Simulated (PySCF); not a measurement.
## C₅H₆F₂O: NMR shielding calculation

The run: NMR shielding calculation of C₅H₆F₂O. Method and program: GIAO PBE0/pcSseg-1 NMR shielding, non-relativistic, gas phase (PySCF 2.14.0).

The geometry comes from this level: GFN2-xTB, NEB image 0 of 0 to 8. It belongs to a series of runs on one base structure; here: NEB image 0 of 0 to 8. Figures and captions count atoms from 1; the log counts them from 0 in places.

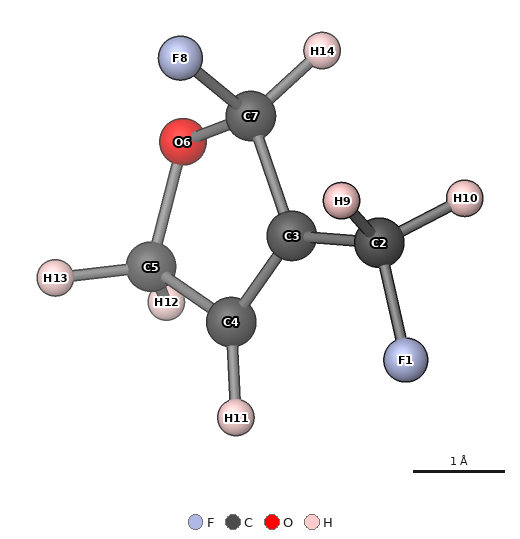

*The structure as given in the input (ball-and-stick view, seen at a tilt; atoms are numbered from 1 in the order of the input).*

Bond lengths as drawn: C–C 1.33 to 1.51 Å, C–F 1.37 to 1.40 Å, C–H 1.07 to 1.10 Å and C–O 1.37 to 1.43 Å.

Input:
```
{"job": {"kind": "nmr", "xc": "PBE0", "basis": "pcSseg-1", "pop": false}, "charge": 0, "multiplicity": 1}
F      2.468000    -0.992800     0.768800
C      1.922700     0.085800     0.125700
C      0.446800    -0.051200     0.005200
C     -0.381300    -0.958100     0.504900
C     -1.786100    -0.611800     0.127900
O     -1.655800     0.491500    -0.770400
C     -0.383300     0.994300    -0.701200
F     -0.361200     2.166200     0.064800
H      2.180300     0.978700     0.709400
H      2.395500     0.146100    -0.862600
H     -0.130100    -1.818000     1.095100
H     -2.304000    -1.416200    -0.401900
H     -2.379800    -0.323700     1.005000
H     -0.032500     1.308800    -1.692700
```

The first line tells a small driver script what to run in PySCF; the rest is the geometry in Å.

Command:
```bash
OMP_NUM_THREADS=1 python <driver script> task.json out
```

Output:
```
coarse grid: 12408 points
cycle   1  E = -468.2930438089  dE =  1.282e+00  |g| = 8.066e-01  |ddm| = 3.392e+00
cycle   2  E = -468.1888502968  dE =  1.042e-01  |g| = 1.163e+00  |ddm| = 1.440e+00
cycle   3  E = -468.4010170996  dE = -2.122e-01  |g| = 8.296e-02  |ddm| = 9.080e-01
cycle   4  E = -468.4019470652  dE = -9.300e-04  |g| = 5.340e-02  |ddm| = 1.153e-01
cycle   5  E = -468.4026056889  dE = -6.586e-04  |g| = 1.255e-02  |ddm| = 5.158e-02
cycle   6  E = -468.4026381686  dE = -3.248e-05  |g| = 4.608e-03  |ddm| = 1.356e-02
cycle   7  E = -468.4026432033  dE = -5.035e-06  |g| = 5.032e-04  |ddm| = 4.581e-03
final grid: 122688 points
cycle   8  E = -468.4751221291  dE = -3.729e-05  |g| = 1.172e-02  |ddm| = 2.852e-02
cycle   9  E = -468.4750960720  dE =  2.606e-05  |g| = 1.713e-02  |ddm| = 1.988e-02
cycle  10  E = -468.4751477095  dE = -5.164e-05  |g| = 1.143e-03  |ddm| = 1.199e-02
cycle  11  E = -468.4751479792  dE = -2.697e-07  |g| = 2.910e-04  |ddm| = 1.144e-03
cycle  12  E = -468.4751479914  dE = -1.222e-08  |g| = 1.428e-04  |ddm| = 3.244e-04
cycle  13  E = -468.4751479949  dE = -3.501e-09  |g| = 2.325e-05  |ddm| = 1.200e-04
cycle  14  E = -468.4751479950  dE = -8.345e-11  |g| = 1.327e-05  |ddm| = 2.746e-05
```

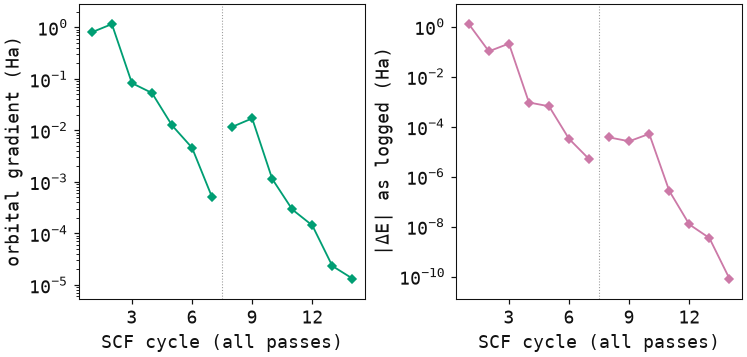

*Convergence of the self-consistent field: orbital gradient and size of the energy change against the SCF cycle. The dotted line marks the change from a coarse to the final integration grid.*

The first 7 cycles use a coarse grid, the final grid takes over at cycle 8, and the field converges after 14 cycles in all.

```
converged SCF energy = -468.4751479950

GIAO shielding tensors (ppm)
atom      isotropic    diamagn.    paramagn.     s11        s22        s33       span
  0 F      435.331     470.809     -35.477    417.094    423.451    465.449     48.355
  1 C      103.094     237.709    -134.615     73.457     80.767    155.057     81.600
  2 C       40.644     265.303    -224.659    -61.549     62.143    121.337    182.886
  3 C       53.158     252.328    -199.170    -49.175     57.321    151.328    200.503
  4 C      105.474     246.262    -140.788     65.109     99.821    151.493     86.384
  5 O      228.616     396.430    -167.813    171.548    225.258    289.042    117.494
  6 C       66.467     240.839    -174.372     38.961     72.540     87.901     48.940
  7 F      296.655     474.969    -178.313    209.277    318.952    361.737    152.460
  8 H       26.032      26.928      -0.896     21.391     27.218     29.486      8.095
  9 H       26.158      27.018      -0.860     21.577     26.976     29.921      8.344
 10 H       25.330      32.465      -7.135     23.887     24.373     27.729      3.842
 11 H       26.695      28.159      -1.464     22.544     25.349     32.193      9.649
 12 H       26.488      28.159      -1.671     22.685     25.073     31.707      9.021
 13 H       25.255      28.832      -3.577     22.333     24.807     28.624      6.291
```

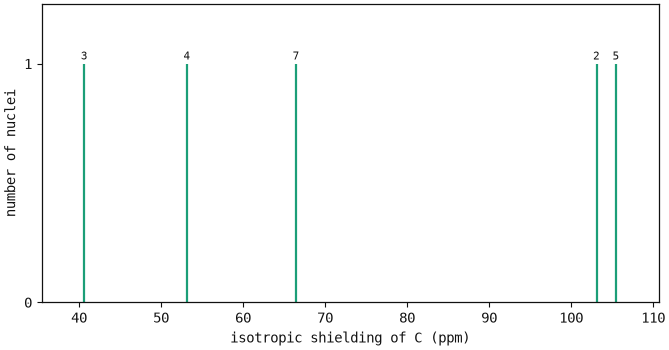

*Isotropic shieldings of the carbon nuclei in this fixed geometry, labelled by atom number; shielding grows to the right, so chemical shift grows to the left.*

The least shielded is C3 (40.6 ppm), the most shielded C5 (105.5 ppm).

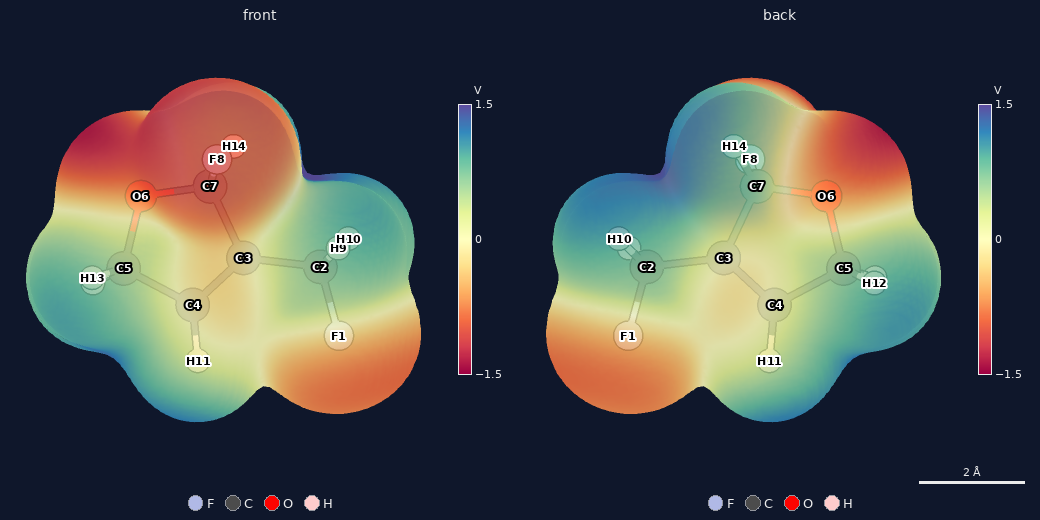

*The electrostatic potential painted on the density surface at 0.002 e/bohr³, seen at a tilt and from behind; the colour scale runs from red (negative) to blue (positive).*

A positive charge is drawn to the negative regions and a negative charge to the positive ones. Its dipole moment is 1.43 D.

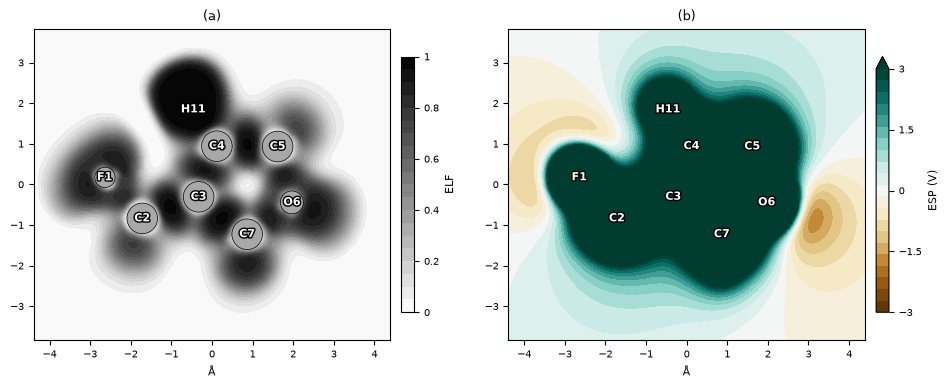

*(a) ELF; (b) molecular electrostatic potential on the plane of atoms C5, C4 and H11. Grey discs, where drawn, cover atomic cores.*

The section cuts through F, C, O and H sites. C–C (1.33 Å): the ELF peaks at about 0.90 between the atoms (a multiple bond by its length, whose ELF region spreads away from the axis). C–F (1.37 Å): the ELF peaks at about 0.85 between the atoms (a shared but strongly polarised pair).

Results in brief:

- outcome: converged
- total energy: −468.475148 hartree
- HOMO: −7.87 eV
- LUMO: −0.32 eV
- dipole moment: 1.43 D
- isotropic shielding, F: 296.7 to 435.3 ppm
- isotropic shielding, C: 40.6 to 105.5 ppm
- isotropic shielding, O: 228.6 ppm
- isotropic shielding, H: 25.3 to 26.7 ppm
- hardware: 1 CPU thread, shared host
- wall time: 65 s
- peak memory: 0.75 GiB

Hardware: one thread of Intel Xeon at 2.5 GHz. The machine was shared with other jobs.
